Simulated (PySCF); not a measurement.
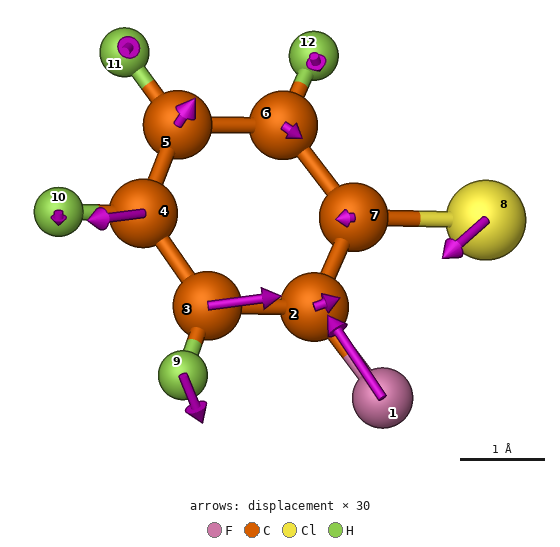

This is a relaxation of C6H4ClF. The starting structure is drawn; purple arrows show the displacements, 30 times their true length. The two geometries are superimposed by the best rigid fit.

A ball-and-stick model, seen at a tilt.

The start comes from GFN2-xTB. Its atoms were then displaced at random by about 0.01 Å.

The calculation used PySCF 2.14.0, density-fitted response routines, PBE0-D3(BJ)/def2-TZVP geometry optimisation, gas phase. 

Question: What happened in the run?

Answer: The largest move after the best rigid fit is that of F1, 0.042 Å. By element the largest moves are F 0.042 Å, C 0.031 Å, Cl 0.029 Å, H 0.023 Å. Near-neighbour distances that change, for instance: F1–C2 1.375 → 1.331 Å, C4–H10 1.114 → 1.083 Å, C3–C4 1.364 → 1.386 Å, C3–H9 1.064 → 1.083 Å. Bond angles that change, for instance: C3–C4–C5 123.2° → 120.1°, C4–C3–H9 124.5° → 121.9°, C3–C4–H10 117.2° → 119.6°. After 9 geometry steps the energy has fallen by 0.129 eV.

Timing: the PBE0-D3(BJ)/def2-TZVP geometry optimisation behind this (12 atoms in its input) took 6.7 min on 2 threads of AMD EPYC, with a peak memory of 1.6 GiB. The host was shared, so the time is rough.
